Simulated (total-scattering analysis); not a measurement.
# Liquid C: a peak for each shell of neighbours

The sample is liquid C at 5000 K, 64 atoms in a periodic box. The method: ab initio molecular dynamics, DFT, PBEsol, plane waves, PAW, Langevin thermostat, no spin, fixed volume, run in the unnamed code. The density is 2.00 g/cm³, the mean pressure 5.1 GPa. All curves are averages over 0.7 ps. That is long enough for bond lengths and angles, too short for slow changes of the network. It starts from the last frame of a classical run.

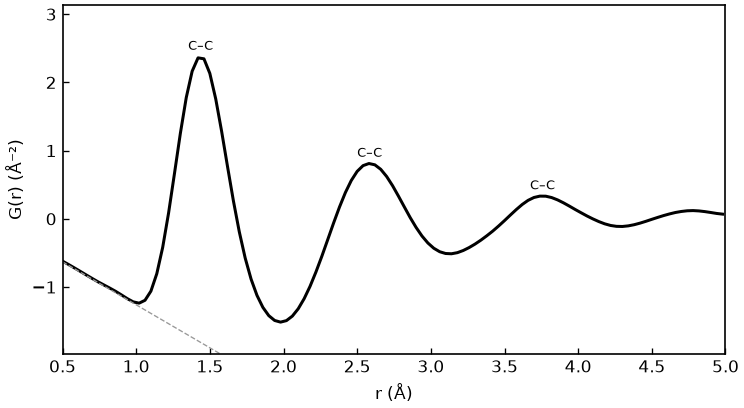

The first peak marks the nearest neighbours, whose g(r) is highest at 1.41 Å; up to the first minimum of g(r), at 1.96 Å, there are 2.9 of them. g(r) is still 0.4 there, so the count depends on where the shell is taken to end. Further peaks are lower, because the order fades with distance. The dashed line is −4πρ₀r, with 0.1003 atoms per Å³; G(r) runs along it at small r, where there are no pairs. The curve includes the broadening of a measurement up to Q = 20 Å⁻¹ with a Lorch window.

Values given without a source come from calculations.

Measured cost: 56 min on 4 threads of Arm Neoverse V2, shared host (unnamed code, dynamics stopped short of 1591 steps, PBEsol, C, 64 atoms, k-mesh 1×1×1, cutoff 420 eV).
